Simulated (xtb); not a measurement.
## Energy and gradient calculation, with input and output: Si₃NH₈F

- system: Si₃NH₈F, SMILES F[SiH]([SiH3])N[SiH3]
- method: GFN0-xTB (xtb 6.7.1)

The geometry comes from this level: GFN2-xTB.

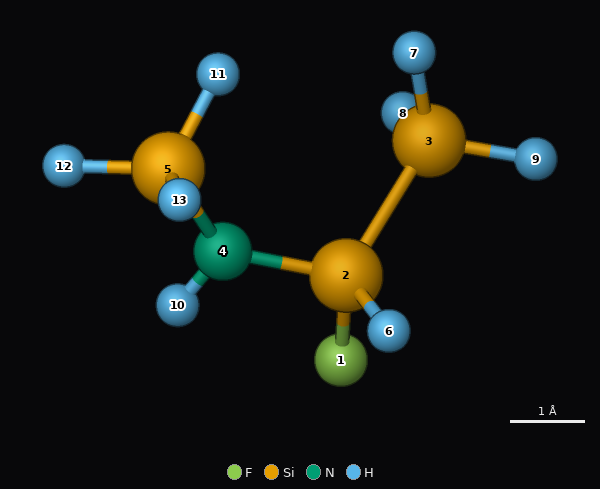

Fig. 1: The input geometry (ball-and-stick view, seen at a tilt; atoms are numbered from 1 in the order of the input).

The input (mol.xyz)
```
13
FH8NSi3
F     -1.826610     1.875770     0.172590
Si    -0.459640     1.047140     0.446380
Si    -0.883150    -0.695170     1.879720
N     -0.044470     0.508550    -1.143960
Si     1.296870    -0.449070    -1.672610
H      0.435340     2.122460     0.881500
H      0.198120    -1.686050     1.893520
H     -2.123130    -1.425870     1.592000
H     -1.010920    -0.207380     3.260000
H     -0.501880     1.028160    -1.876910
H      1.360080    -1.604770    -0.779210
H      1.002250    -0.814840    -3.056490
H      2.557130     0.301070    -1.596520
```

File xtb.inp
```
$chrg 0
$spin 0
$end
```

Launch command:
```bash
xtb mol.xyz --grad -I xtb.inp --gfn 0 --parallel 1 > run.log 2> xtb.err
```

The program's output
```
* xtb version 6.7.1
   ID    Z sym.   atoms
    1    9 F      1
    2   14 Si     2, 3, 5
    3    7 N      4
    4    1 H      6-13

           -------------------------------------------------
          |                Calculation Setup                |
           -------------------------------------------------

          program call               : xtb mol.xyz --grad -I xtb.inp --gfn 0 --parallel 1
          coordinate file            : mol.xyz
          omp threads                :                     1

           -------------------------------------------------
          |                 G F N 0 - x T B                 |
           -------------------------------------------------

      * Hamiltonian:
        H0-scaling (s, p, d)           2.000000    2.486800    2.270000
        zeta-weighting                 1.000000
      * Dispersion:
        s8                             2.850000
        a1                             0.800000
        a2                             4.600000
        s9                             0.000000
      * Repulsion:
        kExp                           1.500000
        rExp                           1.000000
      * Coulomb:
        alpha                          0.000000
        third order                    atomic
        anisotropic                    false
      * Polar bond correction:
        rad-shift                      0.053700
        strength                      -0.012900
        en-exp                         3.484700
        en-scale                       0.509700

          ...................................................
          :                      SETUP                      :
          :.................................................:
          :  # basis functions                  54          :
          :  # atomic orbitals                  51          :
          :  # shells                           29          :
          :  # electrons                        32          :
          :  electronic temp.          300.0000000     K    :
          :  accuracy                    1.0000000          :
          :  -> integral cutoff          0.2500000E+02      :
          :  -> integral neglect         0.1000000E-07      :
          ...................................................
  Checking positiv definite overlap ...  done.

         #    Occupation            Energy/Eh            Energy/eV
      -------------------------------------------------------------
         1        2.0000           -0.8209052             -22.3380
       ...           ...                  ...                  ...
        10        2.0000           -0.4735764             -12.8867
        11        2.0000           -0.4717386             -12.8367
        12        2.0000           -0.4555629             -12.3965
        13        2.0000           -0.4492358             -12.2243
        14        2.0000           -0.4444260             -12.0934
        15        2.0000           -0.4423878             -12.0380
        16        2.0000           -0.3882060             -10.5636 (HOMO)
        17                         -0.2601321              -7.0786 (LUMO)
        18                         -0.2522560              -6.8642
        19                         -0.2357905              -6.4162
        20                         -0.2253222              -6.1313
        21                         -0.2188448              -5.9551
       ...                                ...                  ...
        51                          1.4976012              40.7518
      -------------------------------------------------------------
                  HL-Gap            0.1280739 Eh            3.4851 eV
             Fermi-level            0.0000000 Eh            0.0000 eV

 EHT (total)                   0 d,  0 h,  0 min,  0.006 sec
 EHT setup                      ...        0 min,  0.000 sec (  1.648%)
 Coordination number            ...        0 min,  0.000 sec (  0.773%)
 EEQ model density              ...        0 min,  0.000 sec (  0.865%)
 D4 Dispersion                  ...        0 min,  0.000 sec (  2.778%)
 Integral evaluation            ...        0 min,  0.002 sec ( 31.471%)
 Cholesky factorization         ...        0 min,  0.000 sec (  1.227%)
 Zeroth order Hamiltonian       ...        0 min,  0.001 sec ( 11.106%)
 Gradient calculation           ...        0 min,  0.003 sec ( 48.081%)

         :::::::::::::::::::::::::::::::::::::::::::::::::::::
         ::                     SUMMARY                     ::
         :::::::::::::::::::::::::::::::::::::::::::::::::::::
         :: total energy             -16.794303684955 Eh    ::
         :: gradient norm              0.028581663626 Eh/a0 ::
         :: HOMO-LUMO gap              3.485068248411 eV    ::
         ::.................................................::
         :: H0 energy                -16.731745809059 Eh    ::
         :: repulsion energy           0.160446491777 Eh    ::
         :: electrostat energy        -0.219158957155 Eh    ::
         :: -> Gsolv                   0.000000000000 Eh    ::
         ::    -> Gsasa                0.000000000000 Eh    ::
         ::    -> Gshift               0.000000000000 Eh    ::
         :: dispersion energy         -0.003845410518 Eh    ::
         :: short-range corr.         -0.000000000000 Eh    ::
         :: add. restraining           0.000000000000 Eh    ::
         :: total charge               0.000000000000 e     ::
         :::::::::::::::::::::::::::::::::::::::::::::::::::::

           -------------------------------------------------
          |                Property Printout                |
           -------------------------------------------------

    * Orbital Energies and Occupations

         #    Occupation            Energy/Eh            Energy/eV
      -------------------------------------------------------------
         1        2.0000           -0.8209052             -22.3380
       ...           ...                  ...                  ...
         4        2.0000           -0.6046537             -16.4535
         5        2.0000           -0.5554300             -15.1140
         6        2.0000           -0.5173417             -14.0776
         7        2.0000           -0.4835063             -13.1569
         8        2.0000           -0.4791801             -13.0392
         9        2.0000           -0.4753020             -12.9336
        10        2.0000           -0.4735764             -12.8867
        11        2.0000           -0.4717386             -12.8367
        12        2.0000           -0.4555629             -12.3965
        13        2.0000           -0.4492358             -12.2243
        14        2.0000           -0.4444260             -12.0934
        15        2.0000           -0.4423878             -12.0380
        16        2.0000           -0.3882060             -10.5636 (HOMO)
        17                         -0.2601321              -7.0786 (LUMO)
        18                         -0.2522560              -6.8642
        19                         -0.2357905              -6.4162
        20                         -0.2253222              -6.1313
        21                         -0.2188448              -5.9551
        22                         -0.2145340              -5.8378
        23                         -0.2060779              -5.6077
        24                         -0.1942232              -5.2851
        25                         -0.1579504              -4.2980
        26                         -0.1109886              -3.0202
        27                         -0.1050901              -2.8596
       ...                                ...                  ...
        51                          1.4976012              40.7518
      -------------------------------------------------------------
                  HL-Gap            0.1280739 Eh            3.4851 eV
             Fermi-level            0.0000000 Eh            0.0000 eV

     #   Z          covCN         q      C6AA      α(0)
     1   9 F        0.705    -0.291    12.280     4.038
     2  14 Si       3.475     0.638   136.362    21.876
     3  14 Si       3.699     0.388   141.267    21.970
     4   7 N        2.500    -1.188    61.610    11.748
     5  14 Si       3.658     0.657   132.366    21.284
     6   1 H        0.918    -0.081     4.950     3.480
     7   1 H        0.917    -0.094     5.352     3.618
     8   1 H        0.917    -0.082     4.966     3.485
     9   1 H        0.917    -0.103     5.677     3.727
    10   1 H        0.863     0.431     0.426     1.023
    11   1 H        0.919    -0.093     5.336     3.613
    12   1 H        0.919    -0.089     5.179     3.559
    13   1 H        0.917    -0.093     5.339     3.614

 Mol. C6AA /au·bohr⁶  :       3918.420111
 Mol. C8AA /au·bohr⁸  :     162710.804074
 Mol. α(0) /au        :        107.035873

Wiberg/Mayer (AO) data.
largest (>0.10) Wiberg bond orders for each atom

 ---------------------------------------------------------------------------
     #   Z sym  total        # sym  WBO       # sym  WBO       # sym  WBO
 ---------------------------------------------------------------------------
     1   9 F    1.065 --     2 Si   1.020
     2  14 Si   4.003 --     1 F    1.020     3 Si   0.975     4 N    0.961
                             6 H    0.868
     3  14 Si   3.680 --     2 Si   0.975     7 H    0.871     9 H    0.869
                             8 H    0.869
     4   7 N    2.961 --     5 Si   1.000     2 Si   0.961    10 H    0.935
     5  14 Si   3.768 --     4 N    1.000    12 H    0.897    13 H    0.895
                            11 H    0.889
     6   1 H    0.933 --     2 Si   0.868
     7   1 H    0.909 --     3 Si   0.871
     8   1 H    0.909 --     3 Si   0.869
     9   1 H    0.907 --     3 Si   0.869
    10   1 H    0.970 --     4 N    0.935
    11   1 H    0.909 --     5 Si   0.889
    12   1 H    0.908 --     5 Si   0.897
    13   1 H    0.908 --     5 Si   0.895
 ---------------------------------------------------------------------------

Topologies differ in total number of bonds
Writing topology from bond orders to xtbtopo.mol

 dipole moment from electron density (au)
     X       Y       Z
   0.5711  -0.0942  -0.1441  total (Debye):    1.516

           -------------------------------------------------
          | TOTAL ENERGY              -16.794303684955 Eh   |
          | GRADIENT NORM               0.028581663626 Eh/α |
          | HOMO-LUMO GAP               3.485068248411 eV   |
           -------------------------------------------------

------------------------------------------------------------------------
------------------------------------------------------------------------
 total:
 *  cpu-time:     0 d,  0 h,  0 min,  0.020 sec
 * ratio c/w:     0.999 speedup
 SCF:
 *  cpu-time:     0 d,  0 h,  0 min,  0.006 sec
 * ratio c/w:     1.000 speedup
```

Standard error
```
normal termination of xtb
```

Key numbers

```tsv
quantity	value
outcome	converged
electrons treated	32
total energy	−16.794304 hartree
dispersion energy	−0.003845 hartree
basis functions	54
largest force	1.001 eV/Å
HOMO	−10.56 eV
LUMO	−7.08 eV
dipole moment	1.52 D
hardware	1 thread of Intel Xeon @ 2.50GHz (Skylake/Cascade Lake), 192 GiB of memory available, shared host
peak memory	0.071 GiB
```
